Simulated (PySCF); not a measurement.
**C4H10NOSi (SMILES [O]N1CC[SiH2]CC1) (doublet): density, localisation and related maps**

```
atom    x (Å)    y (Å)    z (Å)
   O  -2.3144   0.0448  -1.0282
   N  -1.4483   0.1265  -0.0933
   C  -0.9726  -1.0644   0.5589
   C   0.3569  -1.5552  -0.0341
  Si   1.6503  -0.1586   0.0148
   C   0.6428   1.3533  -0.5544
   C  -0.7345   1.3562   0.1259
   H  -1.7480  -1.8256   0.4399
   H  -0.8435  -0.8467   1.6248
   H   0.6782  -2.4409   0.5129
   H   0.1765  -1.8663  -1.0639
   H   2.7787  -0.4295  -0.8761
   H   2.1048   0.0437   1.3981
   H   1.1444   2.2949  -0.3340
   H   0.4898   1.3195  -1.6338
   H  -0.6128   1.4978   1.2054
   H  -1.3553   2.1624  -0.2731
```

Geometry: GFN2-xTB.

Method: PySCF 2.14.0, density-fitted response routines, UKS B3LYP, pcH-1 on C H N O Si, non-relativistic, mean-field spin-orbit, GIAO.

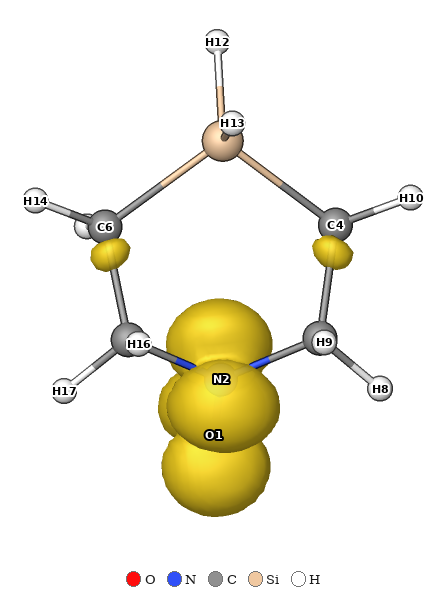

Figure 1. Isosurfaces of the spin density (α minus β) at +0.04 (yellow) and −0.04 e/Å³ (cyan), seen across its widest extent.

Question: Describe the spin distribution.

Answer: The unpaired spin (1 electron) lies mostly on O1 (about 0.5) and N2 (about 0.4), in electrons by Hirshfeld's partition. Only one sign reaches the isovalue.

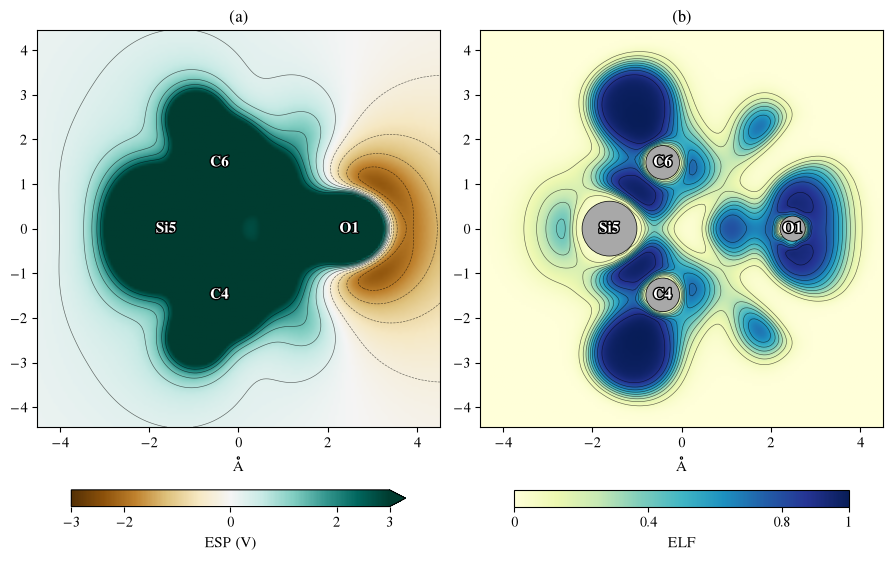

Figure 2. (a) molecular electrostatic potential; (b) electron localisation function on the plane of atoms C4, Si5 and C6. Grey discs cover the atomic cores in the ELF map.

Question: Describe what can be read from this map.

Answer: The section cuts through O, C and Si sites. C–Si (1.90 Å): the ELF peaks at about 0.95 between the atoms (a covalent bond). The ELF also peaks beside O1 and N2, away from the bonds: non-bonding electrons, paired or unpaired. In this plane, outside the dense part of the molecule, the potential is most negative (−2.3 V) near O1.

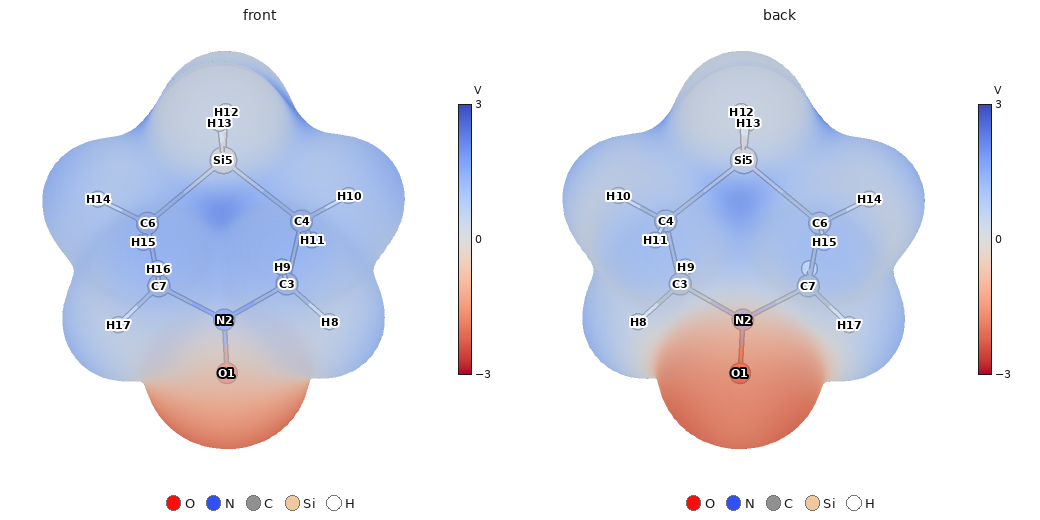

Figure 3. The molecular electrostatic potential painted on the density surface at 0.004 e/bohr³, seen from the front and from behind; the colour scale runs from red (negative) to blue (positive).

Question: Where is the surface potential most negative and most positive?

Answer: The most negative region (about −2.0 V, or −46 kcal/mol for a unit charge) lies over O1, the most positive (about +1.9 V, or +44 kcal/mol for a unit charge) over Si5. O1 is a likely acceptor of a hydrogen bond.

The PySCF run behind this (17 atoms in its input) took 46 s (wall time) on one thread of AMD EPYC 9R45, with a peak memory of 1 GiB. The host was shared, so the time is rough.
